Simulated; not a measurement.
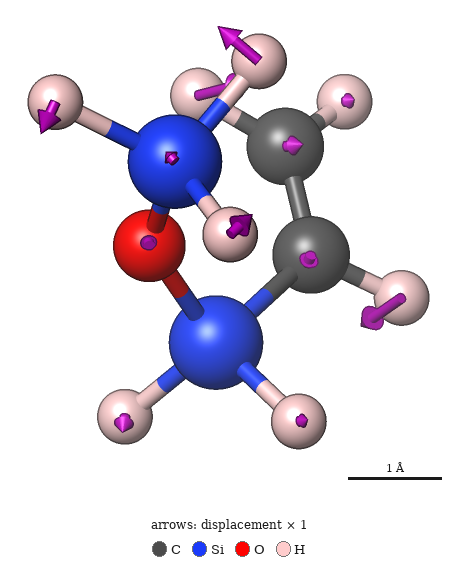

This is a relaxation of C₂H₈OSi₂ (coarse preliminary run). The starting structure is drawn; purple arrows show the displacements, at their true length. The two geometries are superimposed by the best rigid fit.

A ball-and-stick model, seen from a free direction.

The start comes from a force field.

All numbers below come from RKS PBE-D4/def2-SVP.

Input
```yaml
crystal:
  periodic: [false, false, false]
  atoms:
    - {symbol: C, position_ang: [0.042900, 1.979800, -0.978000]}
    - {symbol: C, position_ang: [0.039400, 0.793900, -1.524300]}
    - {symbol: Si, position_ang: [-0.744300, -0.725400, -0.848000]}
    - {symbol: O, position_ang: [-0.577200, -0.773600, 0.813100]}
    - {symbol: Si, position_ang: [0.460900, -1.052200, 1.994000]}
    - {symbol: H, position_ang: [0.477900, 2.878200, -1.486000]}
    - {symbol: H, position_ang: [-0.494900, 2.236900, -0.052400]}
    - {symbol: H, position_ang: [0.607900, 0.654700, -2.465100]}
    - {symbol: H, position_ang: [-0.002500, -1.889400, -1.346500]}
    - {symbol: H, position_ang: [-2.125800, -0.798800, -1.238600]}
    - {symbol: H, position_ang: [-0.220000, -0.966200, 3.354000]}
    - {symbol: H, position_ang: [1.080200, -2.382600, 1.865400]}
    - {symbol: H, position_ang: [1.476000, 0.010100, 1.927200]}
basis:
  gaussian: {orbitals: def2-SVP}
hamiltonian: {xc: pbe, dispersion: d4}
relax: {f_tol: 0.03, max_steps: 200}
```

Atoms of which element are displaced furthest, and by how much?

Answer. Hydrogen: up to 0.85 Å, against 0.24 Å for carbon.

Describe the change and its energy.

Answer. The largest move after the best rigid fit is that of H7, 0.85 Å. By element the largest moves are H 0.85 Å, C 0.24 Å, O 0.17 Å, Si 0.16 Å. Some distances before and after: O4–Si5 1.597 → 1.673 Å, Si3–H10 1.438 → 1.504 Å, C1–C2 1.306 → 1.348 Å, Si3–H9 1.468 → 1.509 Å. Among the angles between lasting bonds that change: O4–Si3–H9 105.3° → 109.9°, C1–C2–Si3 126.7° → 122.9°, H6–C1–H7 112.6° → 116.4°. Among other motions, groups turn about C2–Si3 by about 35°, O4–Si5 by about 30°. The energy falls by 35.8 kJ/mol in 17 accepted moves (19 points after the start). The largest force component goes from 3.1 to 0.013 eV/Å. The line search rejected the trial steps at points 4, 15 of the run, counted from 0. The run took of the order of 100 core-seconds on a shared host.
